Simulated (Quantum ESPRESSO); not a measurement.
# K (Im-3m): phonons and their coupling to the electrons

Aim: phonons of metallic K (Im-3m) and how strongly they couple to the electrons.

Main program and level: Quantum ESPRESSO 7.5; DFT PBE, scalar-relativistic, plane waves, PseudoDojo norm-conserving pseudopotentials.

The database entry behind the starting cell lists a temperature near 5 K, so it need not match the best structure at ambient conditions.

## (1) The structure

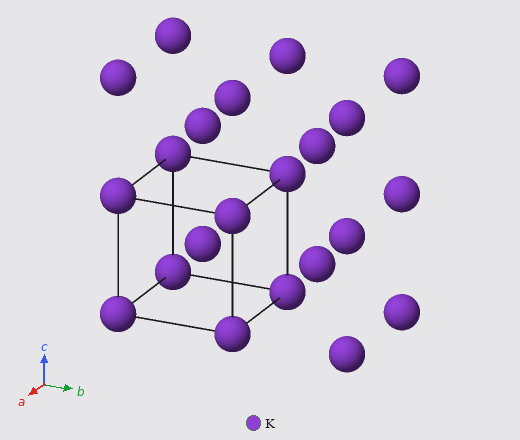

Start, viewed from a free direction; potassium purple. 1×2×2 cells are drawn. This picture shows the conventional cell, with its axes. Some periodic images of atoms are drawn too.

## (2) A probe with smearing

Before anything dear is run, a loose run with smearing shows whether this is a metal and how far the cell is from rest.

File probe.in:

```
&control
   calculation = 'scf'
   prefix = 'x'
   outdir = './tmp'
   pseudo_dir = './pseudo'
   tprnfor = .true.
   tstress = .true.
   verbosity = 'high'
/
&system
   ibrav = 0
   nat = 1
   ntyp = 1
   ecutwfc = 74.0
   occupations = 'smearing'
   smearing = 'gaussian'
   degauss = 0.01
/
&electrons
   conv_thr = 1.0d-07
   mixing_beta = 0.7
   electron_maxstep = 100
/
ATOMIC_SPECIES
 K      39.0983  K.upf
CELL_PARAMETERS angstrom
    -2.612500000    2.612500000    2.612500000
     2.612500000   -2.612500000    2.612500000
     2.612500000    2.612500000   -2.612500000
ATOMIC_POSITIONS crystal
 K      0.000000000   0.000000000   0.000000000
K_POINTS automatic
 6 6 6 0 0 0
```

Started as:

```sh
> OMP_NUM_THREADS=1 mpirun -n 4 pw.x -nk 4 -in probe.in > probe.out
```

What it wrote:

```text
[banners, grids, parts of the stress and lines that vanish by symmetry left out]
Program PWSCF v.7.5
     Message from routine setup:
     using ibrav=0 with symmetry is DISCOURAGED, use correct ibrav instead
[...]
kinetic-energy cutoff     =      74.0000  Ry
     charge density cutoff     =     296.0000  Ry
     scf convergence threshold =      1.0E-07
[...]
Exchange-correlation= PBE
                           (   1   4   3   4   0   0   0)
[...]
48 Sym. Ops., with inversion, found
[...]
(     0          1          0      )
                  (     0          0          1      )
[...]
(  0.0000000  1.0000000 -0.0000000 )
                  ( -0.0000000 -0.0000000  1.0000000 )
[...]
(     1          0          0      )
                  (    -1         -1         -1      )
[...]
( -0.0000000 -1.0000000 -0.0000000 )
[...]
(    -1          0          0      )
                  (     0          0         -1      )
[...]
( -1.0000000 -0.0000000  0.0000000 )
                  (  0.0000000  1.0000000 -0.0000000 )
[...]
number of k points=    16  Gaussian smearing, width (Ry)=  0.0100
[...]
c_bands:  1 eigenvalues not converged
[...]
End of self-consistent calculation
[...]
the Fermi energy is     1.9471 ev
!    total energy              =     -60.10919102 Ry
[...]
convergence has been achieved in   4 iterations
[...]
atom    1 type  1   force =     0.00000000    0.00000000    0.00000000
[...]
Total force =     0.000000     Total SCF correction =     0.000000
[...]
total   stress  (Ry/bohr**3)                   (kbar)     P=        1.40
[...]
XML data file, charge density, pseudopotentials, collected wavefunctions

   JOB DONE.
```

Wall time 4.5 s (4 MPI ranks of Intel Xeon at 2.70GHz, shared host).

Read from the output:

| Item | Value |
| --- | --- |
| volume per atom | 71.32 Å³ |
| pressure | 0.1400 GPa |
| gap on the k-mesh | 0 eV |

No gap opens on this mesh, so smearing is kept; the start stands at 0.14 GPa.

## (3) Relaxation

The relaxation runs at a cutoff a fifth above that of the response, since stress converges more slowly with the basis than frequencies do. Forces and stress are brought to rest with tight thresholds.

File relax.in:

```
&control
   calculation = 'vc-relax'
   prefix = 'x'
   outdir = './tmp'
   pseudo_dir = './pseudo'
   tprnfor = .true.
   tstress = .true.
   forc_conv_thr = 2.0d-05
   etot_conv_thr = 1.0d-07
   nstep = 40
/
&system
   ibrav = 0
   nat = 1
   ntyp = 1
   ecutwfc = 89
   occupations = 'smearing'
   smearing = 'mv'
   degauss = 0.02
/
&electrons
   conv_thr = 1.0d-11
   mixing_beta = 0.7
   electron_maxstep = 100
/
&ions
/
&cell
   press_conv_thr = 0.2
/
ATOMIC_SPECIES
 K      39.0983  K.upf
CELL_PARAMETERS angstrom
    -2.612500000    2.612500000    2.612500000
     2.612500000   -2.612500000    2.612500000
     2.612500000    2.612500000   -2.612500000
ATOMIC_POSITIONS crystal
 K      0.000000000   0.000000000   0.000000000
K_POINTS automatic
 10 10 10 0 0 0
```

Started as:

```sh
> OMP_NUM_THREADS=1 mpirun -n 4 pw.x -nk 4 -in relax.in > relax.out
```

What it wrote:

```text
[banners, grids, parts of the stress and lines that vanish by symmetry left out]
[banner, memory and clock lines left out]
Program PWSCF v.7.5

[...]
kinetic-energy cutoff     =      89.0000  Ry
     charge density cutoff     =     356.0000  Ry
     scf convergence threshold =      1.0E-11
[...]
energy convergence thresh.=      1.0E-07
     force convergence thresh. =      2.0E-05
     press convergence thresh. =      2.0E-01
     Exchange-correlation= PBE
                           (   1   4   3   4   0   0   0)
[...]
48 Sym. Ops., with inversion, found
[...]
number of k points=    47  Marzari-Vanderbilt smearing, width (Ry)=  0.0200
[...]
c_bands:  1 eigenvalues not converged
     c_bands:  1 eigenvalues not converged
     c_bands:  1 eigenvalues not converged
[...]
End of self-consistent calculation
[...]
the Fermi energy is     1.9406 ev
!    total energy              =     -60.10991003 Ry
[...]
convergence has been achieved in   7 iterations
[...]
atom    1 type  1   force =     0.00000000    0.00000000    0.00000000
     Total force =     0.000000     Total SCF correction =     0.000000
[...]
total   stress  (Ry/bohr**3)                   (kbar)     P=        1.30
[...]
number of bfgs steps    =   0
[...]
CELL_PARAMETERS (angstrom)
[...]
ATOMIC_POSITIONS (crystal)
K                0.0000000000        0.0000000000        0.0000000000
[...]
New effective cutoffs (rho, wfc):  355.38   88.96
[...]
End of self-consistent calculation
[...]
the Fermi energy is     1.9378 ev
!    total energy              =     -60.10991281 Ry
[...]
convergence has been achieved in   2 iterations
[...]
atom    1 type  1   force =     0.00000000    0.00000000    0.00000000
     Total force =     0.000000     Total SCF correction =     0.000000
[...]
total   stress  (Ry/bohr**3)                   (kbar)     P=        1.27
[...]
number of bfgs steps    =   1
[...]
WARNING: bfgs curvature condition failed, Theta= 0.816
[...]
CELL_PARAMETERS (angstrom)
[...]
ATOMIC_POSITIONS (crystal)
K                0.0000000000        0.0000000000        0.0000000000
[...]
New effective cutoffs (rho, wfc):  355.21   88.92
[...]
End of self-consistent calculation
[...]
the Fermi energy is     1.9347 ev
!    total energy              =     -60.10991581 Ry
[...]
convergence has been achieved in   4 iterations
[...]
atom    1 type  1   force =     0.00000000    0.00000000    0.00000000
     Total force =     0.000000     Total SCF correction =     0.000000
[...]
total   stress  (Ry/bohr**3)                   (kbar)     P=        1.24
[...]
number of bfgs steps    =   2
[...]
CELL_PARAMETERS (angstrom)
[...]
ATOMIC_POSITIONS (crystal)
K                0.0000000000        0.0000000000        0.0000000000
[...]
New effective cutoffs (rho, wfc):  354.95   88.85
[...]
End of self-consistent calculation
[...]
the Fermi energy is     1.9300 ev
!    total energy              =     -60.10992018 Ry
[...]
convergence has been achieved in   4 iterations
[...]
convergence has been achieved in   4 iterations
[...]
atom    1 type  1   force =     0.00000000    0.00000000    0.00000000
     Total force =     0.000000     Total SCF correction =     0.000000
[...]
total   stress  (Ry/bohr**3)                   (kbar)     P=        0.89
[...]
number of bfgs steps    =   6
[...]
the Fermi energy is     1.8741 ev
!    total energy              =     -60.10996119 Ry
[...]
convergence has been achieved in   4 iterations
[...]
atom    1 type  1   force =     0.00000000    0.00000000    0.00000000
     Total force =     0.000000     Total SCF correction =     0.000000
[...]
total   stress  (Ry/bohr**3)                   (kbar)     P=        0.68
[...]
number of bfgs steps    =   7
[...]
the Fermi energy is     1.8398 ev
!    total energy              =     -60.10997552 Ry
[...]
convergence has been achieved in   4 iterations
[...]
atom    1 type  1   force =     0.00000000    0.00000000    0.00000000
     Total force =     0.000000     Total SCF correction =     0.000000
[...]
total   stress  (Ry/bohr**3)                   (kbar)     P=        0.37
[...]
number of bfgs steps    =   8
[...]
New effective cutoffs (rho, wfc):  347.62   87.02
[...]
the Fermi energy is     1.7995 ev
!    total energy              =     -60.10998167 Ry
[...]
convergence has been achieved in   4 iterations
[...]
atom    1 type  1   force =     0.00000000    0.00000000    0.00000000
     Total force =     0.000000     Total SCF correction =     0.000000
[...]
total   stress  (Ry/bohr**3)                   (kbar)     P=        0.01
[...]
number of bfgs steps    =   9
[...]
CELL_PARAMETERS (angstrom)
[...]
ATOMIC_POSITIONS (crystal)
K                0.0000000000        0.0000000000        0.0000000000
[...]
New effective cutoffs (rho, wfc):  347.56   87.00
[...]
End of self-consistent calculation
[...]
the Fermi energy is     1.7984 ev
!    total energy              =     -60.10998168 Ry
[...]
convergence has been achieved in   3 iterations
[...]
atom    1 type  1   force =     0.00000000    0.00000000    0.00000000
     Total force =     0.000000     Total SCF correction =     0.000000
[...]
total   stress  (Ry/bohr**3)                   (kbar)     P=        0.00
[...]
bfgs converged in  11 scf cycles and  10 bfgs steps
[...]
End of BFGS Geometry Optimization
     Final enthalpy           =     -60.1099816759 Ry
     File ./tmp/x.bfgs deleted, as requested
[...]
CELL_PARAMETERS (angstrom)
[...]
ATOMIC_POSITIONS (crystal)
K                0.0000000000        0.0000000000        0.0000000000
[...]
Final scf calculation at the relaxed structure.
[...]
kinetic-energy cutoff     =      89.0000  Ry
     charge density cutoff     =     356.0000  Ry
     scf convergence threshold =      1.0E-13
[...]
press convergence thresh. =      2.0E-01
     Exchange-correlation= PBE
                           (   1   4   3   4   0   0   0)
[...]
48 Sym. Ops., with inversion, found
[...]
number of k points=    47  Marzari-Vanderbilt smearing, width (Ry)=  0.0200
[...]
c_bands:  1 eigenvalues not converged
[...]
c_bands:  1 eigenvalues not converged
     c_bands:  1 eigenvalues not converged
[...]
End of self-consistent calculation
[...]
the Fermi energy is     1.7984 ev
!    total energy              =     -60.10998284 Ry
[...]
convergence has been achieved in   9 iterations
[...]
atom    1 type  1   force =     0.00000000    0.00000000    0.00000000
     Total force =     0.000000     Total SCF correction =     0.000000
[...]
total   stress  (Ry/bohr**3)                   (kbar)     P=        0.00
[...]
XML data file, charge density, pseudopotentials, collected wavefunctions
```

Elapsed: 89 s, on 4 MPI ranks.

The steps of the relaxation:

```csv
step,energy less that of the first step (eV),largest force (eV/Å),pressure (GPa),volume (Å³)
1,0.0000,0.0000,0.13,71.32
2,0.0000,0.0000,0.13,71.37
3,-0.0001,0.0000,0.12,71.42
4,-0.0001,0.0000,0.12,71.50
5,-0.0002,0.0000,0.11,71.62
6,-0.0003,0.0000,0.10,71.79
7,-0.0005,0.0000,0.09,72.06
8,-0.0007,0.0000,0.07,72.46
9,-0.0009,0.0000,0.04,73.05
10,-0.0010,0.0000,0.00,73.77
11,-0.0010,0.0000,0.00,73.79
12,-0.0010,0.0000,0.00,73.79
```

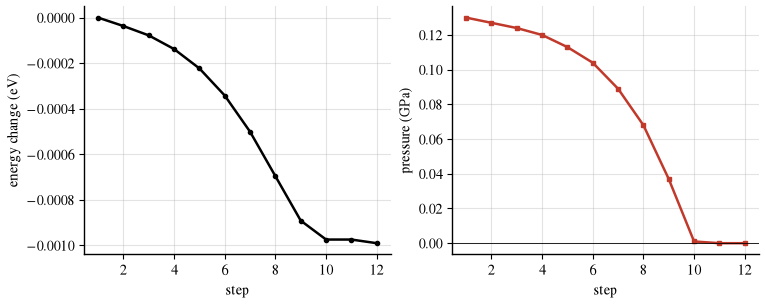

Energy and pressure along the relaxation.

```csv
"conventional cell, symmetrised",before,after,change
a (Å),5.225,5.285,+1.1 %
b (Å),5.225,5.285,+1.1 %
c (Å),5.225,5.285,+1.1 %
volume (Å³/atom),71.32,73.79,+3.5 %
```

The relaxed structure:

```xyz
1
Lattice="-2.6423 2.6423 2.6423 2.6423 -2.6423 2.6423 2.6423 2.6423 -2.6423" Properties=species:S:1:pos:R:3 pbc="T T T"
K     0.0000    0.0000    0.0000
```

The last row of the table of steps is pw.x's closing run on a basis chosen anew for the final cell, so its energy can jump.

Numbers from this step:

```
volume per atom : 73.79 Å³
pressure        : 0 GPa
```

The volume changes by +3.5 % from the cell with which this run began.

## (4) Self-consistent run for the response

Perturbation theory inherits every error of the wavefunctions, so the threshold is set near the limit of the arithmetic. Smearing stays on, as the first look found no gap above 0.3 eV.

File scf.in:

```
&control
   calculation = 'scf'
   prefix = 'x'
   outdir = './tmp'
   pseudo_dir = './pseudo'
   tprnfor = .true.
   tstress = .true.
/
&system
   ibrav = 0
   nat = 1
   ntyp = 1
   ecutwfc = 74.0
   occupations = 'smearing'
   smearing = 'mv'
   degauss = 0.02
/
&electrons
   conv_thr = 1.0d-12
   mixing_beta = 0.7
   electron_maxstep = 100
/
ATOMIC_SPECIES
 K      39.0983  K.upf
CELL_PARAMETERS angstrom
    -2.642312303    2.642312303    2.642312303
     2.642312303   -2.642312303    2.642312303
     2.642312303    2.642312303   -2.642312303
ATOMIC_POSITIONS crystal
 K      0.000000000   0.000000000   0.000000000
K_POINTS automatic
 12 12 12 0 0 0
```

Started as:

```sh
> OMP_NUM_THREADS=1 mpirun -n 4 pw.x -nk 4 -in scf.in > scf.out
```

What it wrote:

```text
[banners, grids, parts of the stress and lines that vanish by symmetry left out]
[banner, memory and clock lines left out]
Program PWSCF v.7.5

[...]
kinetic-energy cutoff     =      74.0000  Ry
     charge density cutoff     =     296.0000  Ry
     scf convergence threshold =      1.0E-12
[...]
Exchange-correlation= PBE
                           (   1   4   3   4   0   0   0)
[...]
48 Sym. Ops., with inversion, found
[...]
number of k points=    72  Marzari-Vanderbilt smearing, width (Ry)=  0.0200
[...]
c_bands:  1 eigenvalues not converged
     c_bands:  1 eigenvalues not converged
[...]
c_bands:  2 eigenvalues not converged
[...]
End of self-consistent calculation
[...]
the Fermi energy is     1.7949 ev
!    total energy              =     -60.11003366 Ry
[...]
convergence has been achieved in   8 iterations
[...]
atom    1 type  1   force =     0.00000000    0.00000000    0.00000000
     Total force =     0.000000     Total SCF correction =     0.000000
[...]
total   stress  (Ry/bohr**3)                   (kbar)     P=       -0.04
[...]
XML data file, charge density, pseudopotentials, collected wavefunctions
```

The job ended after 16 s (4 MPI ranks; 61 s of CPU time).

Read from the output:

```yaml
pressure: -0.004 GPa
```

The cell stands at -0.004 GPa, close enough for phonons.

## (5) Levels on a dense mesh

The coupling is a sum over pairs of states at the Fermi level and needs a much denser mesh than the density does.

scf_fit.in, as its differences from scf.in of step 4:

```diff
@@ -16,5 +16,6 @@
    degauss = 0.02
+   la2F = .true.
 /
 &electrons
-   conv_thr = 1.0d-12
+   conv_thr = 1.0d-10
    mixing_beta = 0.7
@@ -31,2 +32,2 @@
 K_POINTS automatic
- 12 12 12 0 0 0
+ 36 36 36 0 0 0
```

Started as:

```sh
> OMP_NUM_THREADS=1 mpirun -n 4 pw.x -nk 4 -in scf_fit.in > scf_fit.out
```

What it wrote:

```text
[banners, grids, parts of the stress and lines that vanish by symmetry left out]
[banner, memory and clock lines left out]
Program PWSCF v.7.5

[...]
kinetic-energy cutoff     =      74.0000  Ry
     charge density cutoff     =     296.0000  Ry
     scf convergence threshold =      1.0E-10
[...]
Exchange-correlation= PBE
                           (   1   4   3   4   0   0   0)
[...]
48 Sym. Ops., with inversion, found
[...]
number of k points=  1240  Marzari-Vanderbilt smearing, width (Ry)=  0.0200
[...]
c_bands:  2 eigenvalues not converged
     c_bands:  2 eigenvalues not converged
     c_bands:  2 eigenvalues not converged
     c_bands:  1 eigenvalues not converged
[...]
c_bands:  1 eigenvalues not converged
[...]
c_bands:  1 eigenvalues not converged
[...]
End of self-consistent calculation
[...]
the Fermi energy is     1.7971 ev
!    total energy              =     -60.11006696 Ry
[...]
convergence has been achieved in   6 iterations
[...]
atom    1 type  1   force =     0.00000000    0.00000000    0.00000000
     Total force =     0.000000     Total SCF correction =     0.000000
[...]
total   stress  (Ry/bohr**3)                   (kbar)     P=       -0.07
[...]
XML data file, charge density, pseudopotentials, collected wavefunctions
```

Elapsed: 3.2 min, on 4 MPI ranks.

This step gave:

* pressure: -0.007000 GPa

## (6) Self-consistent run for the response

The run on the dense mesh left its levels for the electron-phonon sums; ph.x needs the ground state on the coarse mesh, so pw.x runs once more in the same folder.

scf.in is that of step 4.

Started as:

```sh
> OMP_NUM_THREADS=1 mpirun -n 4 pw.x -nk 4 -in scf.in > scf.out
```

What it wrote:

```text
[banners, grids, parts of the stress and lines that vanish by symmetry left out]
[banner, memory and clock lines left out]
Program PWSCF v.7.5

[...]
kinetic-energy cutoff     =      74.0000  Ry
     charge density cutoff     =     296.0000  Ry
     scf convergence threshold =      1.0E-12
[...]
Exchange-correlation= PBE
                           (   1   4   3   4   0   0   0)
[...]
48 Sym. Ops., with inversion, found
[...]
number of k points=    72  Marzari-Vanderbilt smearing, width (Ry)=  0.0200
[...]
c_bands:  1 eigenvalues not converged
     c_bands:  1 eigenvalues not converged
[...]
c_bands:  2 eigenvalues not converged
[...]
End of self-consistent calculation
[...]
the Fermi energy is     1.7949 ev
!    total energy              =     -60.11003366 Ry
[...]
convergence has been achieved in   8 iterations
[...]
atom    1 type  1   force =     0.00000000    0.00000000    0.00000000
     Total force =     0.000000     Total SCF correction =     0.000000
[...]
total   stress  (Ry/bohr**3)                   (kbar)     P=       -0.04
[...]
XML data file, charge density, pseudopotentials, collected wavefunctions
```

Elapsed: 17 s, on 4 MPI ranks.

Read from the output:

- pressure: -0.004 GPa

(Part 1 of 3 ends here.)

[Host names and launcher messages were left out of these logs when they were recorded.]

[Logs are printed without paths, hosts, clocks, repeated set-up lines and the standing remarks that a program may print on its own settings, such as how far it seeks lower states.]

[Hosts, paths, dates, database ids (printed as entryN), source tags and the programs' standing remarks are cut or masked in the printed files.]
